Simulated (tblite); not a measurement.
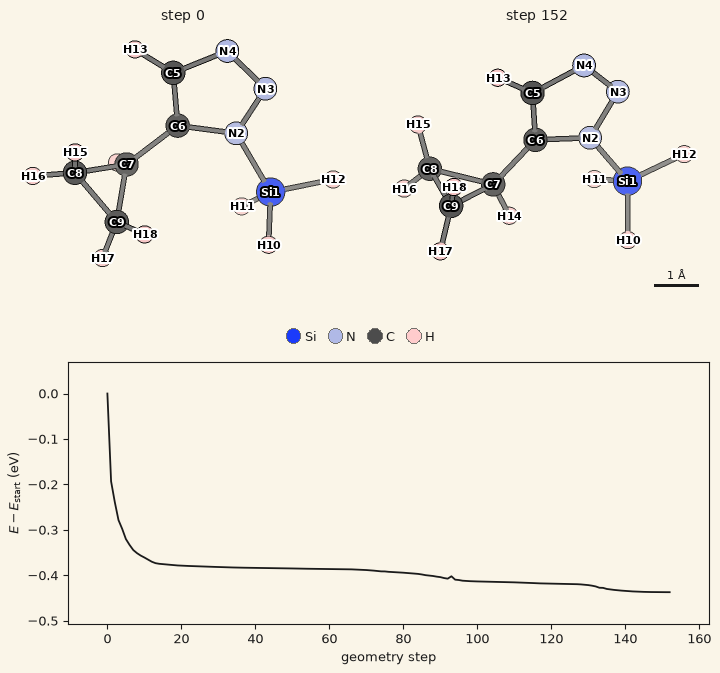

First and last geometry of a relaxation of C$_{5}$H$_{9}$N$_{3}$Si, with the history of the run. The picture is a ball-and-stick view, seen at a tilt.

Method: GFN2-xTB geometry optimisation, gas phase in tblite 0.8.0. 

Read the history and describe the run.

It converged. The largest move after the best rigid fit is that of H18, 1.72 Å. Largest moves by element: H 1.72 Å, C 0.90 Å, Si 0.57 Å, N 0.38 Å. Some distances before and after: C6–C7 1.551 → 1.461 Å, N3–N4 1.333 → 1.270 Å, Si1–H12 1.503 → 1.451 Å, Si1–H10 1.485 → 1.464 Å. Bond angles that change, for instance: N2–Si1–H12 112.1° → 103.5°, H11–Si1–H12 107.4° → 114.3°, Si1–N2–C6 126.4° → 133.0°. Among other motions, torsion angles change about C6–C7 by about 75°. After 152 geometry steps the energy has fallen by 0.437 eV.

```json
{"step": "0", "E − E(0), eV": "0.0000"}
{"step": "1", "E − E(0), eV": "-0.1932"}
{"step": "2", "E − E(0), eV": "-0.2387"}
{"step": "3", "E − E(0), eV": "-0.2784"}
{"step": "4", "E − E(0), eV": "-0.2977"}
{"step": "5", "E − E(0), eV": "-0.3201"}
{"step": "6", "E − E(0), eV": "-0.3331"}
{"step": "7", "E − E(0), eV": "-0.3443"}
{"step": "8", "E − E(0), eV": "-0.3511"}
{"step": "9", "E − E(0), eV": "-0.3564"}
{"step": "10", "E − E(0), eV": "-0.3607"}
{"step": "17", "E − E(0), eV": "-0.3768"}
{"step": "25", "E − E(0), eV": "-0.3801"}
{"step": "32", "E − E(0), eV": "-0.3822"}
{"step": "40", "E − E(0), eV": "-0.3835"}
{"step": "47", "E − E(0), eV": "-0.3843"}
{"step": "55", "E − E(0), eV": "-0.3855"}
{"step": "62", "E − E(0), eV": "-0.3861"}
{"step": "70", "E − E(0), eV": "-0.3883"}
{"step": "77", "E − E(0), eV": "-0.3926"}
{"step": "85", "E − E(0), eV": "-0.3980"}
{"step": "92", "E − E(0), eV": "-0.4073"}
{"step": "100", "E − E(0), eV": "-0.4134"}
{"step": "107", "E − E(0), eV": "-0.4146"}
{"step": "115", "E − E(0), eV": "-0.4169"}
{"step": "122", "E − E(0), eV": "-0.4186"}
{"step": "130", "E − E(0), eV": "-0.4214"}
{"step": "137", "E − E(0), eV": "-0.4320"}
{"step": "145", "E − E(0), eV": "-0.4363"}
{"step": "152", "E − E(0), eV": "-0.4370"}
```

Timing: the GFN2-xTB geometry optimisation behind this (18 atoms in its input) took 1.8 s of wall time on one thread of Arm Neoverse N1, with a peak memory of 0.18 GiB. The host was shared with other jobs.
